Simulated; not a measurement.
**CHF$_{2}$NSi (SMILES N#C[SiH](F)F): density, localisation and related maps**

Input

```
crystal:
  periodic: [false, false, false]
  atoms:
    - {symbol: N, position_ang: [0.362526, -2.300159, 0.730916]}
    - {symbol: C, position_ang: [0.194766, -1.221320, 0.366833]}
    - {symbol: Si, position_ang: [-0.075795, 0.525891, -0.136365]}
    - {symbol: F, position_ang: [-1.389055, 0.569639, -1.002501]}
    - {symbol: F, position_ang: [1.145698, 0.953753, -1.031735]}
    - {symbol: H, position_ang: [-0.196041, 1.408096, 1.026652]}
basis:
  gaussian: {orbitals: def2-TZVPP}
hamiltonian: {xc: pbe0, dispersion: d4}
output: {orbitals: {seedname: orbitals}}
```

Launched as:

```sh
dft run in.yaml --threads 2 --pin off --events-out ev --progress --plain --max-ram 32768MiB --backend cpu
```

Geometry: PBE0-D4/def2-TZVP.

The calculation used RKS PBE0-D4/def2-TZVPP.

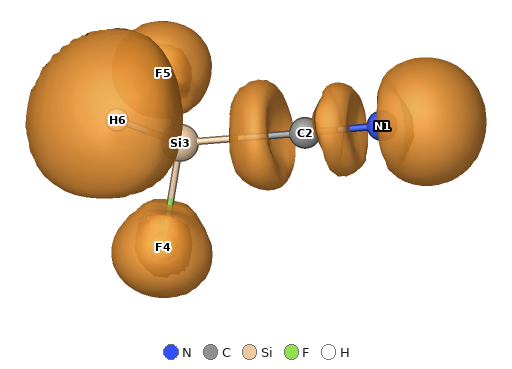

Figure 1. Isosurface of the electron localisation function at 0.8 (orange), seen at a tilt. Only the valence region is drawn (cores and ρ < 0.01 e/Å³ removed).

Describe the localisation domains.

The ELF exceeds this value in one region between bonded C–N atoms (shared pairs), one region between bonded C–Si atoms (shared pairs), one region around a hydrogen nucleus, one lobe on N, pointing away from the bonds (lone pairs) and two regions wrapped around F (its lone pairs, merged into a ring or cap).


C–N (1.15 Å): the ELF peaks at about 0.90 between the atoms; a short, multiple covalent bond. Si–F (1.57 Å): the ELF peaks at about 0.85 in the valence shell of F, 0.6 Å from its nucleus, and is about 0.55 at the midpoint.

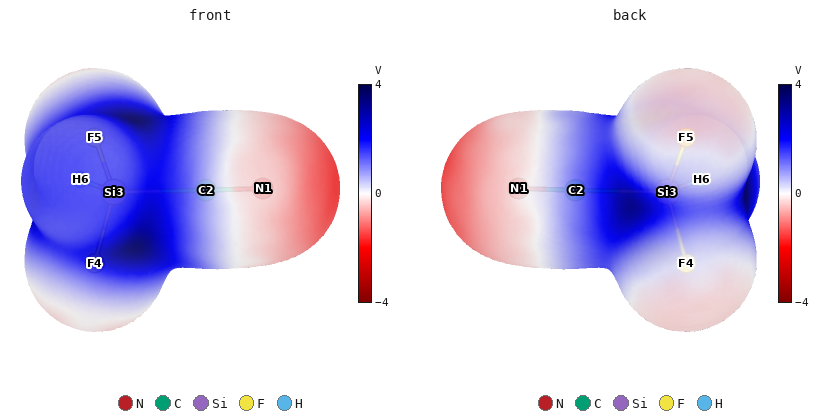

Figure 2. The electrostatic potential painted on the density surface at 0.004 e/bohr³, seen from the front and from behind; red is negative and blue positive.

Describe the electrostatic potential map.

The most negative region (about −1.5 V) lies over N1, the most positive (about +3.6 V) over Si3. N1 is a likely acceptor of a hydrogen bond.

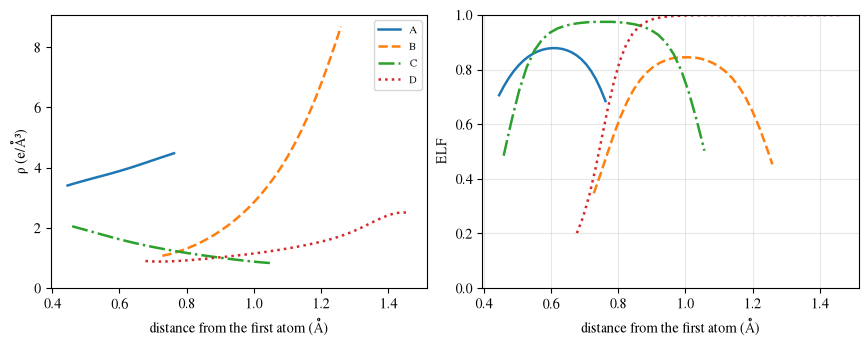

Figure 3. Electron density and electron localisation function along straight lines between neighbouring atoms. The curves leave out the atomic cores.

Which curve belongs to which contact (C–N, C–Si, Si–F and Si–H)? The first atom named is at distance zero.

Curve A: C–N (1.15 Å): ρ at the midpoint is about 3.8 e/Å³; the ELF peaks at about 0.90 between the atoms: a multiple bond. Curve B: Si–F (1.57 Å): the density is about 1.3 e/Å³ at the midpoint; the ELF peaks at about 0.85 in the valence shell of F, 0.6 Å from its nucleus, and is about 0.55 at the midpoint. Curve C: C–Si (1.84 Å): the density is about 0.98 e/Å³ at the midpoint; the ELF peaks at about 1 between the atoms; localised, covalent bonding. Curve D: Si–H (1.46 Å): ρ at the midpoint is about 0.88 e/Å³; the ELF climbs to about 1 towards the hydrogen, as it does in any bond to H.

Timing: the PBE0-D4/def2-TZVPP single point behind this (6 atoms in its input) took 3.6 s of wall time on 2 threads (processor not recorded). The program was a development build.
